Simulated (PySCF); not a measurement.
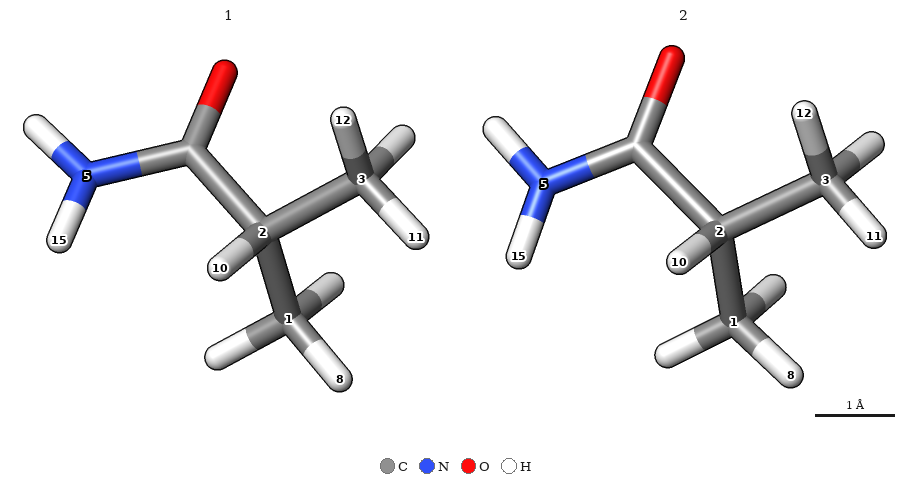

Two geometries of C4H9NO, drawn at one scale. One is the start of a relaxation, the other its converged end. A stick model, seen at a tilt.

Theory: PySCF, PBE0-D3(BJ)/def2-SVP geometry optimisation, gas phase. 

Q: Which geometry has the lower energy?

A: Structure 1 is the relaxed one. The start comes from MMFF94s. Its atoms were then displaced at random by about 0.03 Å. The energy falls by 88.5 kJ/mol in 15 geometry steps. An H atom moves most after the best rigid fit: 0.41 Å. By element the largest moves are H 0.41 Å, O 0.38 Å, C 0.17 Å, N 0.15 Å. Some distances before and after: C–H 0.989 → 1.101 Å, C–N 1.287 → 1.360 Å, C–C 1.596 → 1.527 Å, C–H 1.035 → 1.100 Å. Among the angles between lasting bonds that change: H–C–H 115.2° → 108.1°, C–N–H 111.6° → 118.5°, C–C–H 103.9° → 110.7°.

Cost: the PBE0-D3(BJ)/def2-SVP geometry optimisation behind this (15 atoms in its input) took 84 s (wall time) on one thread of Arm Neoverse V2, with a peak memory of 0.55 GiB. The host was shared with other jobs.
